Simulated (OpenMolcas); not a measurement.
# Single-point calculation of H$_{2}$O (charge +1)

H$_{2}$O, charge +1, multiplicity 2, computed with CASPT2/pcseg-0 (OpenMolcas 26.06).

The geometry is that of the parent species in another charge or spin state. The geometry comes from this level: PBE0-D4/def2-TZVP.

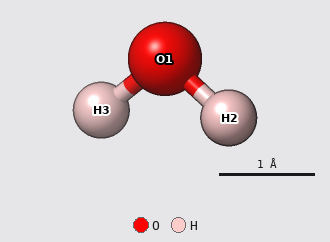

*The structure as given in the input (ball-and-stick view, seen at a tilt; atoms are numbered from 1 in the order of the input).*

Bond lengths as drawn: H–O 0.96 Å.

The input:
```
* H2O CASPT2
>>> EXPORT MOLCAS_PRINT=2

&GATEWAY
  BASLIB
  $CurrDir
  COORD
  geom.xyz
  BASIS
  pcseg-0
  GROUP
  NoSym

&SEWARD

&RASSCF
  FILEORB
  $CurrDir/step2.RasOrb
  SPIN
  2
  NACTEL
  3 0 0
  INACTIVE
  3
  RAS2
  3
  ORBLISTING
  Nothing
  ORBAPPEAR
  Compact

&CASPT2
  IMAGINARY
  0.1
  FROZEN
  1
```

File geom.xyz:
```
3

O     -0.302700     0.200200    -0.140600
H      0.466500     0.548400     0.315300
H     -0.163800    -0.748600    -0.174700
```

Launched with:
```bash
export MOLCAS_MEM=1860
pymolcas step3.input > step3.log
```

What the program printed:
```
--- Start Module: gateway ---

                                              &GATEWAY

                       available to each process: 1.9 GB of memory, 1 thread

 Basis Set     1 Label: O.PCSEG-0
 Basis set is read from library:.
 basistype.tbl is not found

 Basis Set     2 Label: H.PCSEG-0
 Basis set is read from library:.
 basistype.tbl is not found

++    Symmetry information:
      ---------------------

                    Character Table for C1

                             E
                    a        1  x, y, xy, Rz, z, xz, Ry, yz, Rx, I
--

++    Basis set information:
      ----------------------

      Basis set label: O.PCSEG-0.........

      Electronic valence basis set:
      ------------------
      Associated Effective Charge   8.000000 au
      Associated Actual Charge      8.000000 au
      Nuclear Model: Point charge

      Shell  nPrim  nBasis  Cartesian Spherical Contaminant
         s       6       3        X
         p       3       2        X

      Basis set label: H.PCSEG-0.........

      Electronic valence basis set:
      ------------------
      Associated Effective Charge   1.000000 au
      Associated Actual Charge      1.000000 au
      Nuclear Model: Point charge

      Shell  nPrim  nBasis  Cartesian Spherical Contaminant
         s       3       2        X
--

++    Molecular structure info:
      -------------------------

                    ************************************************
                    **** Cartesian Coordinates / bohr, angstrom ****
                    ************************************************

     Center  Label                x              y              z                     x              y              z
        1      O1              -0.572020       0.378323      -0.265695             -0.302700       0.200200      -0.140600
        2      H2               0.881557       1.036326       0.595831              0.466500       0.548400       0.315300
        3      H3              -0.309537      -1.414649      -0.330135             -0.163800      -0.748600      -0.174700

                    ***************************************
                    *    InterNuclear Distances / bohr    *
                    ***************************************

               1 O1            2 H2            3 H3
    1 O1       0.000000
    2 H2       1.813307        0.000000
    3 H3       1.813229        2.878089        0.000000

                    *******************************************
                    *    InterNuclear Distances / angstrom    *
                    *******************************************

               1 O1            2 H2            3 H3
    1 O1       0.000000
    2 H2       0.959561        0.000000
    3 H3       0.959519        1.523019        0.000000

                    **************************************
                    *    Valence Bond Angles / degree    *
                    **************************************
                          Atom centers                 Phi
                      2 H2       1 O1       3 H3       105.05
                      1 O1       2 H2       3 H3        37.47
                      1 O1       3 H3       2 H2        37.48
--

            Nuclear Potential Energy              9.17130075 au

--- Stop Module: gateway /rc=_RC_ALL_IS_WELL_ ---

--- Start Module: seward ---

                                              &SEWARD

                       available to each process: 1.9 GB of memory, 1 thread

               SEWARD will generate:
                  Multipole Moment integrals up to order  2
                  Kinetic Energy integrals
                  Nuclear Attraction integrals (point charge)
                  One-Electron Hamiltonian integrals
                  Velocity integrals
                  Orbital angular momentum around ( -0.4760   0.3148  -0.2211 )
                  Velocity quadrupole around ( -0.4760   0.3148  -0.2211 )
                  Two-Electron Repulsion integrals

                   Integrals are discarded if absolute value <: 1.00E-14
                   Integral cutoff threshold is set to       <: 1.00E-16

            Nuclear Potential Energy              9.17130075 au

      Basis set specifications :
      Symmetry species         a
      Basis functions           13

--- Stop Module: seward /rc=_RC_ALL_IS_WELL_ ---
--- Module seward spent 1 second ---

--- Start Module: rasscf ---

                                              &RASSCF

                       available to each process: 1.9 GB of memory, 1 thread

      Header of the ONEINT file:
      --------------------------

      OrdInt status: non-squared

      Cartesian coordinates in angstrom:
      -----------------------------------------------------
      No.  Label        X            Y            Z
      -----------------------------------------------------
       1   O1        -0.30270000   0.20020000  -0.14060000
       2   H2         0.46650000   0.54840000   0.31530000
       3   H3        -0.16380000  -0.74860000  -0.17470000
      -----------------------------------------------------
      Nuclear repulsion energy =    9.17130075

++    Wave function specifications:
      -----------------------------

      Number of closed shell electrons           6
      Number of electrons in active shells       3
      Max number of holes in RAS1 space          0
      Max nr of electrons in RAS3 space          0
      Number of inactive orbitals                3
      Number of active orbitals                  3
      Number of secondary orbitals               7
      Spin quantum number                      0.5
      State symmetry                             1
--

++    Orbital specifications:
      -----------------------

      Symmetry species                           1
                                                 a
      Frozen orbitals                            0
      Inactive orbitals                          3
      Active orbitals                            3
      RAS1 orbitals                              0
      RAS2 orbitals                              3
      RAS3 orbitals                              0
      Secondary orbitals                         7
      Deleted orbitals                           0
      Number of basis functions                 13
--

++    CI expansion specifications:
      ----------------------------

      Number of CSFs                             8
      Number of determinants                     9
      Number of root(s) required                 1
      Root chosen for geometry opt.              1
      CI root used                               1

      highest root included in the CI            1
      max. size of the explicit Hamiltonian      8
--

++    Optimization specifications:
      ----------------------------

      RASSCF algorithm: Conventional
      Maximum number of macro iterations       200
      Maximum number of SX iterations          100
      Threshold for RASSCF energy            1.000E-08
      Threshold for max MO rotation          1.000E-01
      Threshold for max BLB element          1.000E-04
      Level shift parameter                  5.000E-01
      Make Quasi-Newton update
--

      The MO-coefficients are taken from the file:
      step2.RasOrb
      Title: RASSCF average (pseudo-natural) orbitals

      Total molecular charge    1.00

      ************************************************************************************************************************
      *                                            Wave function control section                                             *
      ************************************************************************************************************************

                                         RASSCF iterations: Energy and convergence statistics
                                         ----------------------------------------------------

          iter iter root      energy       change     param      element    value   shift minimum  type update hh:mm:ss
 Nr of preliminary CI iterations:   1
        1   1    3    1   -75.38996747    0.00E+00   2.30E-06    4  12 1 -1.33E-06   0.11   0.00    SX    NO    0:00:00
        2   1    2    1   -75.38996747   -2.94E-12  -6.94E-07    4  12 1 -4.18E-07   0.11   0.00    SX    NO    0:00:00
        3   1    2    1   -75.38996747   -3.98E-13   4.00E-07    3   6 1  1.28E-07   0.11   0.00    SX    NO    0:00:00
        4   1    2    1   -75.38996747   -8.53E-14   2.94E-07    3   6 1  8.46E-08   0.11   0.00    SX    NO    0:00:00
      Convergence after  4 iterations
        5   1    2    1   -75.38996747   -2.84E-14   2.94E-07    3   6 1  5.67E-08   0.11   0.00    SX    NO    0:00:00

      ************************************************************************************************************************
                                                      Wave function printout:
                       occupation of active orbitals, and spin coupling of open shells (u,d: Spin up or down)
      ************************************************************************************************************************

      Note: transformation to natural orbitals
      has been made, which may change the order of the CSFs.

      printout of CI-coefficients larger than  0.05 for root  1
      energy=     -75.389967
      conf/sym  111     Coeff  Weight
             1  2u0   0.99504 0.99010
             8  0u2   0.09280 0.00861

      Natural orbitals and occupation numbers for root  1
      sym 1:   1.981486   1.000000   0.018514

      ************************************************************************************************************************
      *                                                    Final results                                                     *
      ************************************************************************************************************************

++    Final optimization conditions:
      ------------------------------

      Average CI energy                             -75.38996747
      RASSCF energy for state  1                    -75.38996747
      Super-CI energy                                -0.00000000
      RASSCF energy change                           -0.00000000
      Max change in MO coefficients              -5.935E-07
      Max non-diagonal density matrix element     2.936E-07
      Maximum BLB matrix element                  5.668E-08
      (orbital pair   3,   6 in symmetry   1)
      Norm of electronic gradient            1.023E-07
--

      Final state energy(ies):
      ------------------------

::    RASSCF root number  1 Total energy:    -75.38996747
      Von Neumann Entropy (Root   1) =  0.57583

      Mulliken population analysis for root number:  1
      -----------------------------------------------

++    Molecular charges:
      ------------------

      Mulliken charges per centre
      ---------------------------

                O1      H2      H3
      Total    8.0507  0.4909  0.4584

      N-E     -0.0507  0.5091  0.5416

      Total electronic charge=    9.000000

      Total            charge=    1.000000
--

      Expectation values of various properties for root number:  1
      -----------------------------------------------------------

++    Molecular properties:
      ---------------------

      Charge (e):
                      =    1.0000
      Dipole Moment (debye):
      Origin of the operator (angstrom)=   -0.2519    0.1666   -0.1170
                   X=  2.2539E+00               Y= -1.5830E+00               Z=  1.0363E+00           Total=  2.9428E+00
      Center of Charge (angstrom)
                     X=    0.21737232               Y=   -0.16297455               Z=    0.09875591
      Quadrupole Moment (debye*angstrom):
      Origin of the operator (angstrom)=   -0.2519    0.1666   -0.1170
                  XX= -4.0983E+00              XY=  6.3858E-01              XZ=  4.6157E-01              YY= -2.8447E+00
                  YZ=  5.7209E-01              ZZ= -4.5008E+00
      In traceless form (debye*angstrom)
                  XX= -4.2552E-01              XY=  9.5787E-01              XZ=  6.9235E-01              YY=  1.4548E+00
                  YZ=  8.5813E-01              ZZ= -1.0293E+00
--

      Mulliken spin population analysis for root number:  1
      ---------------------------------------------------

++    Molecular charges:
      ------------------

      Mulliken spin population per centre
      ---------------------------

                O1      H2      H3
      Total    1.0282 -0.0285  0.0003

      Total electronic spin=    1.000000
--

      Average orbitals are written to the RASORB file
      Natural orbitals for root   1 are written to the RASORB.1 file
      Spin density orbitals for root   1 are written to the SPDORB.1 file

--- Stop Module: rasscf /rc=_RC_ALL_IS_WELL_ ---
--- Module rasscf spent 1 second ---

--- Start Module: caspt2 ---

                                              &CASPT2

                       available to each process: 1.9 GB of memory, 1 thread

 ###############################################################################
 ###    WARNING: User changed nr of frozen orbitals.                         ###
 ###############################################################################

++    Wave function specifications:
      -----------------------------

      Number of closed shell electrons           4
      Number of electrons in active shells       3
      Max number of holes in RAS1 space          0
      Max number of electrons in RAS3 space      0
      Number of inactive orbitals                2
      Number of active orbitals                  3
      Number of secondary orbitals               7
      Spin quantum number                      0.5
      State symmetry                             1
      Number of CSFs                             8
      Number of CASSCF root(s) available         1
      CASPT2 state passed to geometry opt.       1
      A file JOBMIX will be created
      This is a CASSCF or RASSCF reference function
--

++    Orbital specifications:
      -----------------------

      Symmetry species                           1
                                                 a
      Frozen orbitals                            1
      Inactive orbitals                          2
      Active orbitals                            3
      Secondary orbitals                         7
      Deleted orbitals                           0
      Number of basis functions                 13
--

++    CASPT2 specifications:
      ----------------------

      Type of calculation                        SS-CASPT2
      Fock operator                              state-specific
      IPEA shift                                 0.25
      Real shift                                 0.00
      Imaginary shift                            0.10
      The input orbitals will be transformed to quasi-canonical
--

--------------------------------------------------------------------------------
 Estimated memory requirements:
  POLY3 :                   250248
  RHS:                      251044
  SIGMA :                   251008
  PRPCTL:                        0
 Available workspace:    232490972

++ CASPT2 computation for group   1

********************************************************************************
 Multi-State initialization phase begins for group   1
--------------------------------------------------------------------------------
********************************************************************************
 Compute H0 matrices for state    1
--------------------------------------------------------------------------------
--------------------------------------------------------------------------------
 H0 matrices have been computed.

********************************************************************************
  CASPT2 EQUATION SOLUTION
--------------------------------------------------------------------------------

  Total nr of CASPT2 parameters:
   Before reduction:        1230
   After  reduction:         947

 Variance of |WF0>:       0.3340668469

 The contributions to the second order correlation energy in atomic units.
-----------------------------------------------------------------------------------------------------------------------------
  IT.      VJTU        VJTI        ATVX        AIVX        VJAI        BVAT        BJAT        BJAI        TOTAL       RNORM
-----------------------------------------------------------------------------------------------------------------------------
   1    -0.000314   -0.000343   -0.005335   -0.016598   -0.000749   -0.003117   -0.020284   -0.030648   -0.077387    0.008837
   2    -0.000327   -0.000365   -0.005409   -0.016868   -0.000764   -0.003150   -0.020365   -0.030758   -0.078006    0.001617
   3    -0.000329   -0.000366   -0.005416   -0.016886   -0.000762   -0.003153   -0.020366   -0.030759   -0.078036    0.000412
   4    -0.000329   -0.000368   -0.005413   -0.016880   -0.000762   -0.003151   -0.020361   -0.030753   -0.078017    0.000085
   5    -0.000329   -0.000368   -0.005413   -0.016879   -0.000762   -0.003151   -0.020361   -0.030753   -0.078015    0.000020
   6    -0.000329   -0.000368   -0.005413   -0.016879   -0.000762   -0.003152   -0.020361   -0.030753   -0.078016    0.000004
-----------------------------------------------------------------------------------------------------------------------------

  FINAL CASPT2 RESULT:

      Reference energy:         -75.3899674750
      E2 (Non-variational):      -0.0780157290
      Shift correction:          -0.0000503878
      E2 (Variational):          -0.0780661167
      Total energy:             -75.4680335917
      Residual norm:              0.0000006821
      Reference weight:           0.98110

      Contributions to the CASPT2 correlation energy
      Active & Virtual Only:         -0.0085641928
      One Inactive Excited:          -0.0375689648
      Two Inactive Excited:          -0.0318825713

++ Denominators, etc.
--------------------------------------------------------------------------------------------------------------
 Report on small energy denominators, large coefficients, and large energy contributions.
CASE  SYMM ACTIVE-MIX  NON-ACTIVE INDICES          DENOMINATOR     RHS VALUE       COEFFICIENT     CONTRIBUTION
ATVX     1  Mu1.0005  Se1.011                       3.78779893     -0.11880596      0.03035582     -0.00360645
AIVX     1  Mu1.0008  In1.003 Se1.013               4.36247355     -0.13849419      0.03066575     -0.00424703
--

   (Skipping property calculation,
    use PROP keyword to activate)
--

  Total CASPT2 energies:
::    CASPT2 Root  1     Total energy:    -75.46803359

  A NEW JOBIPH FILE NAMED 'JOBMIX' IS PREPARED.
********************************************************************************
--- Stop Module: caspt2 /rc=_RC_ALL_IS_WELL_ ---

.##################.
.# Happy landing! #.
.##################.

    Timing: Wall=2.94 User=2.29 System=0.63
```

Summary:

- outcome: converged
- total energy: −75.468034 hartree
- CASSCF energy: −75.389967 hartree
- basis functions: 13
- hardware: 1 thread of Intel Xeon @ 2.50GHz (Skylake/Cascade Lake), 12 GiB of memory available, shared host
- wall time: 3.3 s
- peak memory: 0.37 GiB
